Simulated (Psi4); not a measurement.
# One shape, several levels: C2H3O (SMILES [CH2]C=O)

Wanted: a comparison of 4 runs (UB3LYP/6-31G*, UPBE0/def2-SVP, U-tau-HCTH/aug-cc-pVDZ, UMP2/jun-cc-pVDZ) of C2H3O. 

Program for the calculation: Psi4 1.11.

1 further run of the same task is left out (it didn't finish).

## (1) Starting point

C2H3O: 6 atoms, total charge 0, spin state doublet. SMILES: `[CH2]C=O`. The coordinates come from a PBE0-D4/def2-TZVP relaxation.

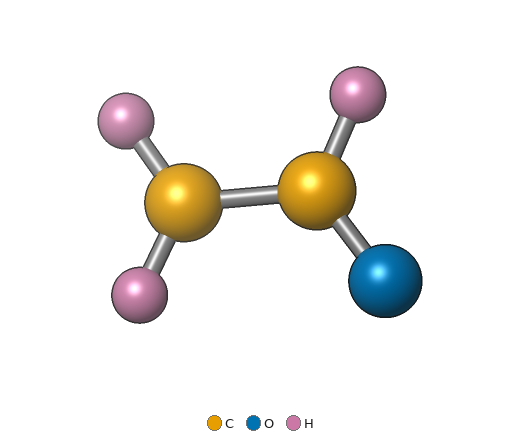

The structure, seen from a chosen angle (carbon amber, oxygen blue, hydrogen pink).

## (2) The energy at UB3LYP/6-31G(d) (Cartesian functions) (run 1)

calc.in

```
memory 1600 MB

molecule molecule1 {
  0 2
  C     -0.483100     0.229300    -0.482100
  C      0.492600    -0.230000     0.442100
  O      0.261700    -1.089200     1.286000
  H     -1.481200    -0.191000    -0.450100
  H     -0.245800     0.990500    -1.215600
  H      1.497900     0.226500     0.373600
  symmetry c1
}

set reference uks
set puream false
set e_convergence 1e-09
set d_convergence 1e-08
set scf_type pk
set dft_radial_points 99
set dft_spherical_points 590
set maxiter 200

result = energy("b3lyp/6-31G*")
```

The run is started by

```bash
psi4 -i calc.in -o calc.out -n 1
```

calc.out:

```text
[...]
  Running in c1 symmetry.
[...]
  Nuclear repulsion =   63.819195237611453
[...]
  Multiplicity = 2
[...]
  Nalpha       = 12
  Nbeta        = 11
[...]
    Number of basis functions: 51
[...]
   @UKS iter   1:  -153.02112271570797   -3.87930e-01   1.10135e-02 DIIS/ADIIS
[...]
   @UKS iter  13:  -153.17126213283694   -2.47269e-12   4.58145e-09 DIIS
[...]
   @S^2 Observed:                7.678655991E-01
[...]
  @UKS Final Energy:  -153.17126213283694
   => Energetics <=
    Nuclear Repulsion Energy =             63.8191952376114529
    One-Electron Energy =                -333.7419925694917424
    Two-Electron Energy =                 133.3325410874074350
    DFT Exchange-Correlation Energy =     -16.5810058883640856
    Empirical Dispersion Energy =           0.0000000000000000
    VV10 Nonlocal Energy =                  0.0000000000000000
    Total Energy =                       -153.1712621328369437
[...]
 Multipole Moments:
 ------------------------------------------------------------------------------------
     Multipole            Electronic (a.u.)      Nuclear  (a.u.)        Total (a.u.)
 ------------------------------------------------------------------------------------
 L = 1.  Multiply by 2.5417464519 to convert [e a0] to [Debye]
 Dipole X            :          0.3957669           -0.4799883           -0.0842214
 Dipole Y            :         -1.3195146            2.0303630            0.7108485
 Dipole Z            :          1.6188653           -2.4354755           -0.8166102
 Magnitude           :                                                    1.0859332
[...]
```

Wall time 11 s (1 thread of Intel Xeon 6975P-C (Granite Rapids), shared host); peak memory 0.7 GiB.

## (3) A single-point energy at UPBE0/def2-SVP (run 2)

run.py

```python
import psi4

psi4.set_memory('1600 MB')
psi4.set_num_threads(1)
psi4.core.set_output_file('output.dat', False)

m = psi4.geometry("""
0 2
C
C 1 1.420244
O 2 1.226257 1 123.029
H 1 1.083457 2 119.22229 3 0.00638
H 1 1.083402 4 119.62554 2 -179.99155
H 2 1.106215 3 120.19056 1 -179.99925
symmetry c1
""")

psi4.set_options({
    'basis': 'def2-SVP',
    'reference': 'uks',
    'puream': True,
    'e_convergence': 1e-09,
    'd_convergence': 1e-08,
    'scf_type': 'pk',
    'dft_radial_points': 99,
    'dft_spherical_points': 590,
    'maxiter': 200,
})

E, wfn = psi4.energy("PBE0", molecule=m, return_wfn=True)
print('E =', round(E, 9))
```

The run is started by

```bash
python run.py
```

output.dat:

```text
[...]
  Running in c1 symmetry.
[...]
  Nuclear repulsion =   63.819197854670485
[...]
  Multiplicity = 2
[...]
  Nalpha       = 12
  Nbeta        = 11
[...]
    Number of basis functions: 57
[...]
   @UKS iter   1:  -152.75865274718635   -4.15651e-01   8.51377e-03 DIIS/ADIIS
[...]
   @UKS iter  13:  -152.88030454549215   -5.48539e-12   8.88950e-09 DIIS
[...]
   @S^2 Observed:                7.739033671E-01
[...]
  @UKS Final Energy:  -152.88030454549215
   => Energetics <=
    Nuclear Repulsion Energy =             63.8191978546704846
    One-Electron Energy =                -333.4865612172781084
    Two-Electron Energy =                 132.1979069069088553
    DFT Exchange-Correlation Energy =     -15.4108480897934026
    Empirical Dispersion Energy =           0.0000000000000000
    VV10 Nonlocal Energy =                  0.0000000000000000
    Total Energy =                       -152.8803045454921516
[...]
 Multipole Moments:
 ------------------------------------------------------------------------------------
     Multipole            Electronic (a.u.)      Nuclear  (a.u.)        Total (a.u.)
 ------------------------------------------------------------------------------------
 L = 1.  Multiply by 2.5417464519 to convert [e a0] to [Debye]
 Dipole X            :          0.0000790           -0.0001119           -0.0000329
 Dipole Y            :         -1.1941339            1.9165629            0.7224290
 Dipole Z            :          1.7647099           -2.5712045           -0.8064946
 Magnitude           :                                                    1.0827452
[...]
```

The script printed:

```text
E = -152.880304545
```

It took 13 s on 1 thread of Intel Xeon 6975P-C (Granite Rapids), shared host; peak memory 0.75 GiB.

Run 3 isn't shown in full; the table further down has it.

## (4) Energy and gradient at UMP2/jun-cc-pVDZ (density fitting, density fitting for correlation) (run 4)

calc.py

```python
import psi4

psi4.set_memory(1600000000)
psi4.set_num_threads(1)
psi4.set_output_file('c2h3o.out', False)

molecule = psi4.geometry("""
0 2
C     -0.91292669     0.43331420    -0.91103696
C      0.93087909    -0.43463701     0.83544792
O      0.49454133    -2.05828969     2.43018780
H     -2.79906234    -0.36093769    -0.85056573
H     -0.46449468     1.87177373    -2.29715108
H      2.83062076     0.42802297     0.70600168
units bohr
""")

psi4.set_options({
    'reference': 'uhf',
    'freeze_core': True,
    'mp2_type': 'df',
    'scf_type': 'df',
    'scf_initial_accelerator': 'none',
    'soscf': True,
})

result, w = psi4.gradient("mp2/jun-cc-pVDZ", return_wfn=True)
print('gradient / Eh bohr^-1')
print(result.np.round(6))
print(f'energy = {w.energy():.10f} Eh')
```

The run is started by

```bash
python calc.py
```

c2h3o.out:

```text
[...]
  Running in c1 symmetry.
[...]
  Nuclear repulsion =   63.819195286581454
[...]
  Multiplicity = 2
[...]
  Nalpha       = 12
  Nbeta        = 11
[...]
    Number of basis functions: 69
[...]
   @DF-UHF iter   1:  -152.21879708841638   -8.50917e-01   5.87499e-03 DIIS
[...]
   @DF-UHF iter  12:  -152.31908804407993   -5.68434e-14   6.96397e-11 SOSCF, nmicro=conv
[...]
   @S^2 Observed:                9.125026475E-01
[...]
  @DF-UHF Final Energy:  -152.31908804407993
   => Energetics <=
    Nuclear Repulsion Energy =             63.8191952865814542
    One-Electron Energy =                -333.2275224715179434
    Two-Electron Energy =                 117.0892391408565345
    Total Energy =                       -152.3190880440799333
  UHF NO Occupations:
  HONO-2 :   10  A 1.9973353
  HONO-1 :   11  A 1.9212119
[...]
 Multipole Moments:
 ------------------------------------------------------------------------------------
     Multipole            Electronic (a.u.)      Nuclear  (a.u.)        Total (a.u.)
 ------------------------------------------------------------------------------------
 L = 1.  Multiply by 2.5417464519 to convert [e a0] to [Debye]
 Dipole X            :          0.4696475           -0.4799883           -0.0103408
 Dipole Y            :         -1.2642712            2.0303630            0.7660919
 Dipole Z            :          1.5900167           -2.4354755           -0.8454588
 Magnitude           :                                                    1.1409664
[...]
	DF-SCS-MP2 Total Energy (a.u.)     :  -152.72120330847827
	DF-SOS-MP2 Total Energy (a.u.)     :  -152.71698254153472
	DF-SCS(N)-MP2 Total Energy (a.u.)  :  -152.50298007404666
[...]
	DF-MP2 Total Energy (a.u.)         :  -152.72964484236542
[...]
```

On the terminal:

```text
gradient / Eh bohr^-1
[[ 0.010113 -0.005917  0.01084 ]
 [-0.003613  0.029932 -0.034411]
 [-0.005235 -0.018768  0.01835 ]
 [ 0.005809  0.002888 -0.000666]
 [-0.001728 -0.004926  0.004667]
 [-0.005346 -0.003208  0.001221]]
energy = -152.7296448424 Eh
```

Wall time 4.8 s (1 thread of Intel Xeon 6975P-C (Granite Rapids), shared host); peak memory 0.61 GiB.

## (5) All runs side by side

| run | level | Cartesian functions | task | energy (Eh) | dipole moment (D) | HOMO energy (eV) | LUMO energy (eV) | wall time |
| --- | --- | --- | --- | --- | --- | --- | --- | --- |
| 1 | UB3LYP/6-31G* (Cartesian functions) | yes | energy | -153.171262 | 2.76 | -6.97 | -3.53 | 11 s |
| 2 | UPBE0/def2-SVP | no | energy | -152.880305 | 2.75 | -7.40 | -3.39 | 13 s |
| 3 | U-tau-HCTH/aug-cc-pVDZ | no | properties | -153.153651 | 2.92 | -6.12 | -4.97 | 15 s |
| 4 | UMP2/jun-cc-pVDZ (density fitting, density fitting for correlation) | no | gradient | -152.729645 | – | -11.45 | 1.10 | 4.8 s |

## (6) Summary of results

```
                                                         quantity          value
                                              run 4: total energy  -152.72964 Eh
run 4: HOMO energy (Hartree–Fock orbitals) (highest over α and β)      -11.45 eV
 run 4: LUMO energy (Hartree–Fock orbitals) (lowest over α and β)        1.10 eV
               run 4: correlation energy (3 core orbitals frozen)     -410.6 mEh
                         run 4: ⟨S²⟩ of the reference determinant          0.913
                                  run 4: largest force on an atom     2.353 eV/Å
```

What this shows: Over runs 1, 2, 3 the dipole moment (its size) runs from 2.75 D (UPBE0/def2-SVP) to 2.92 D (U-tau-HCTH/aug-cc-pVDZ). The two ends differ in method and basis. Totals of different functionals can't be ranked against each other. Spin contamination of the reference: run 4 ⟨S²⟩ = 0.91. All runs together took 44 s, the longest 15 s.
